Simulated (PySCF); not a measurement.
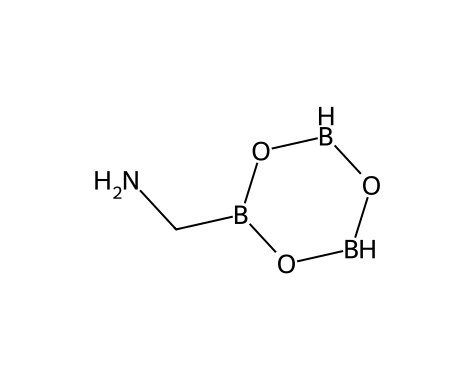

The computed structure is the end point of a GFN2-xTB optimisation. No frequency run is at hand to confirm it as a minimum. Method: B3LYP/def2-SVPD, gas phase (PySCF 2.14.0). Excitations: vertical, linear response.

What is the LUMO energy (Kohn–Sham orbital)?

−0.85 eV.

Estimate the mean static polarisability.

64.9 bohr³.

What is the dipole moment?

0.89 D.

What is the lowest vertical singlet excitation?

4.94 eV.

The geometry is semi-empirical. Around B such bond lengths and angles can be off by a tenth of an ångström or more and by several degrees, and values that hang on the shape move with them.

Cost: the TDDFT B3LYP/def2-SVPD run behind this (14 atoms in its input) took 57 s of wall time on one thread of Arm Neoverse V1, with a peak memory of 0.84 GiB. The host was shared with other jobs, which can slow a run.
